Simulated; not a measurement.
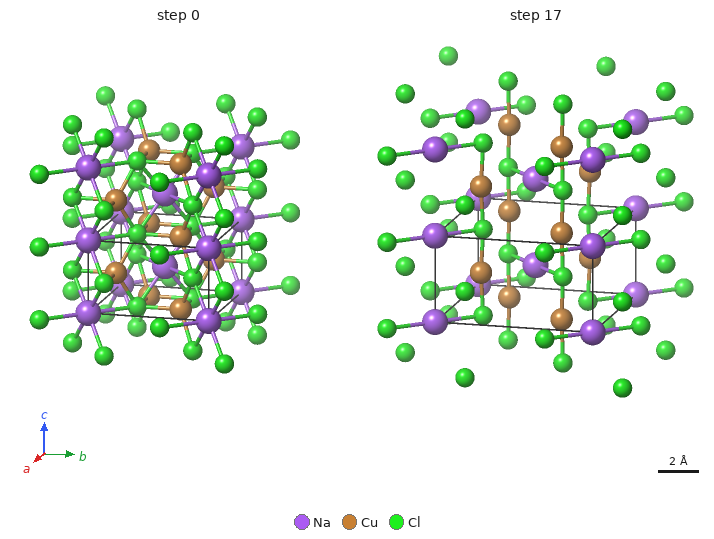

The structure of crystalline NaCu2Cl2 (a generated structure, set up in P4_2/mnm) (coarse preliminary run) before (left) and after (right) a relaxation, at one scale.

A ball-and-stick model of the cell of the calculation, repeated 1 × 1 × 2 with one cell outlined, seen slightly off an axis.

The calculation used DFT PBE, scalar-relativistic, plane waves, PAW.

Input file:
```yaml
crystal:
  lattice:
    - [6.25725549, 0.0, 0.0]
    - [0.0, 6.25725549, 0.0]
    - [0.0, 0.0, 3.75546247]
  atoms:
    - { symbol: Na, position: [0.0, 0.0, 0.0] }
    - { symbol: Na, position: [0.5, 0.5, 0.5] }
    - { symbol: Cu, position: [0.68049857, 0.68049857, 0.0], spin: 1.0 }
    - { symbol: Cu, position: [0.18049857, 0.81950143, 0.5], spin: 1.0 }
    - { symbol: Cu, position: [0.81950143, 0.18049857, 0.5], spin: 1.0 }
    - { symbol: Cu, position: [0.31950143, 0.31950143, 0.0], spin: 1.0 }
    - { symbol: Cl, position: [0.81950143, 0.81950143, 0.5] }
    - { symbol: Cl, position: [0.18049857, 0.18049857, 0.5] }
    - { symbol: Cl, position: [0.68049857, 0.31950143, 0.0] }
    - { symbol: Cl, position: [0.31950143, 0.68049857, 0.0] }
basis:
  ecutwfc: 420
kpoints:
  mp_grid: { grid: [4, 4, 4] }
hamiltonian:
  xc: pbe
scf:
  occupations: { method: gaussian, width: 0.1 }
  lower_state_search: "off"
output:
  forces: true
  stress: true
  eigenvalues: true
  populations: true
magnetization:
  spin_polarized: true
relax:
  adjacent_minimum: "off"
  f_tol: 0.04
  max_steps: 70
  cell: { stress_tol: 0.4 }
```

Run as
```bash
dft run input.yaml --threads 1 --pin off --max-ram 2560MiB --backend cpu --events-out ev --progress --plain --runs-dir out
```

### Describe what moved and what it gained.

Over 13 accepted moves (17 points after the start) the energy falls by 657 meV per atom. The largest force component goes from 1.1 to 0.006 eV/Å. Pressure: 33.87 GPa at the start and −0.01 GPa at the end. The line search rejected the trial step at point 12 of the run, counted from 0. The SCF was repeated 3 times at an unchanged geometry on a basis and grid sized afresh for the cell, which shifted the energy by 23.2 meV per atom at most. The largest moves relative to the cell, 0.93 Å, are those of Cl7, Cl8, Cl9 and Cl10. Cl7 goes along [−1 −1 0]. Largest moves by element: Cl 0.93 Å, Cu 0.56 Å. Na stays in place. The drawn cell changes as follows: a = b 6.257 → 8.199 Å (+31.0 %), c 3.755 → 4.456 Å (+18.7 %); the volume changes by +103.7 %. Among the contacts that change: Cu3–Cl10 2.259 → 4.021 Å, Na1–Cl7 2.465 → 3.756 Å, Na1–Cu4 2.465 → 3.462 Å, Na1–Cu3 2.827 → 3.147 Å. Near contacts open: Cu3–Cl10 (2.26 → 4.02 Å), Cu3–Cl9 (2.26 → 4.02 Å), Cu4–Cl7 (2.26 → 4.02 Å), Cu4–Cl8 (2.26 → 4.02 Å). Bond angles that change, for instance: Cu5–Cl9–Cu5 113.5° → 173.7°, Cl10–Cu4–Cl10 113.5° → 173.7°, Na1–Cl9–Cu5 56.8° → 86.8°. The space group stays P4_2/mnm (No. 136). The program noted that the starting moments weren't kept. The run took 12 min on 1 thread of Arm Neoverse V2, with other jobs on the host, peak memory 0.93 GiB.

Limits of the set-up: the k-point mesh may be coarse for a cell with partly filled bands.
